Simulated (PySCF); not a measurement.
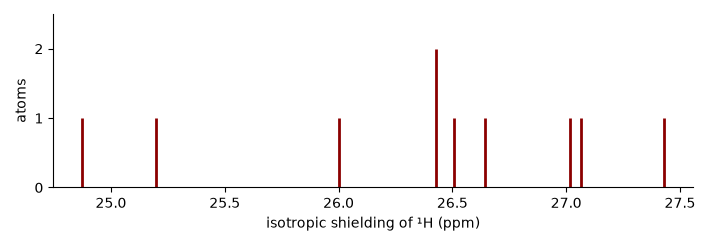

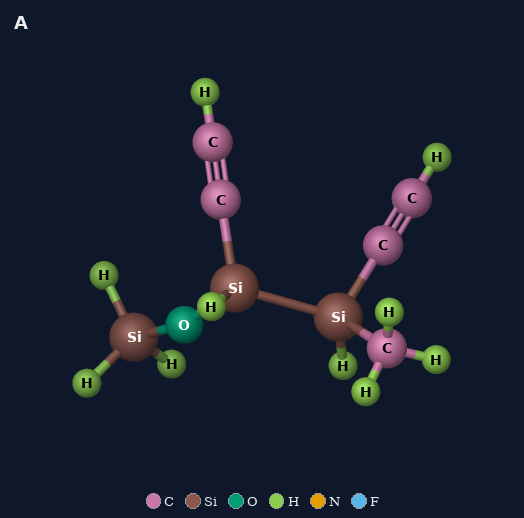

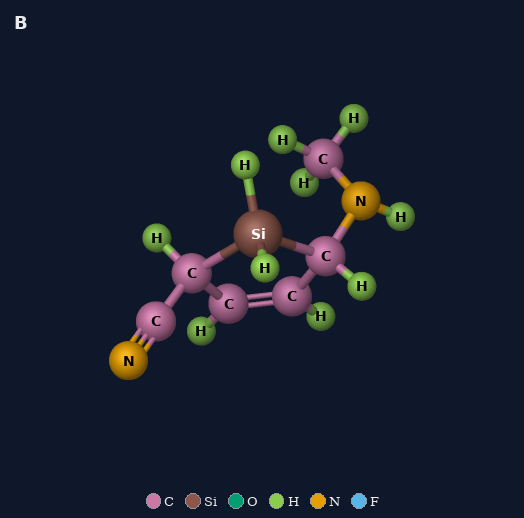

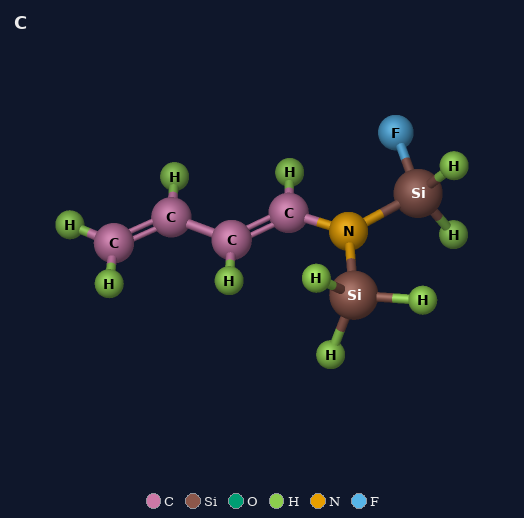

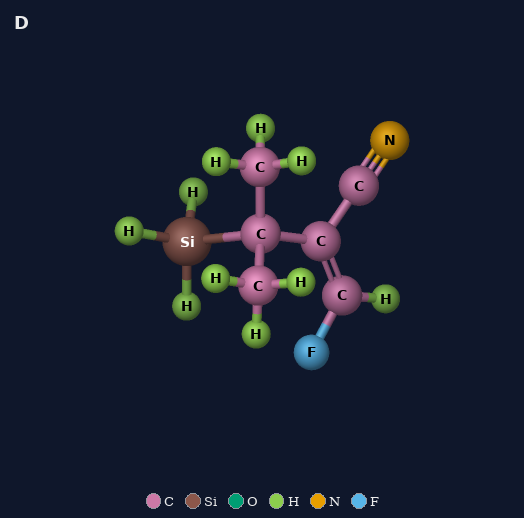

The sticks are computed shieldings of one of the molecules, for one fixed geometry (GFN2-xTB) with near-equal lines merged to their mean. Low shielding means a high chemical shift. Method: GIAO PBE0/pcSseg-1 NMR shielding, non-relativistic, gas phase (PySCF 2.14.0).

Match the spectrum to a structure.

C, `C=C/C=C/N([SiH3])[SiH2]F`. Its 10 H atoms give lines at 24.87, 25.20, 26.00, 26.43 (2 atoms), 26.51, 26.64, 27.02, 27.06, 27.43 ppm.

The geometry is semi-empirical. Around Si such bond lengths and angles can be off by a tenth of an ångström or more and by several degrees, and values that hang on the shape move with them.

Time and hardware: 4 timed runs behind this (PBE0/pcSseg-1 NMR shielding; inputs of 18 to 19 atoms) took 21 to 92 s of wall time each, on one thread of various AMD EPYC and Intel Xeon processors. The hosts were shared with other jobs, which can slow a run.
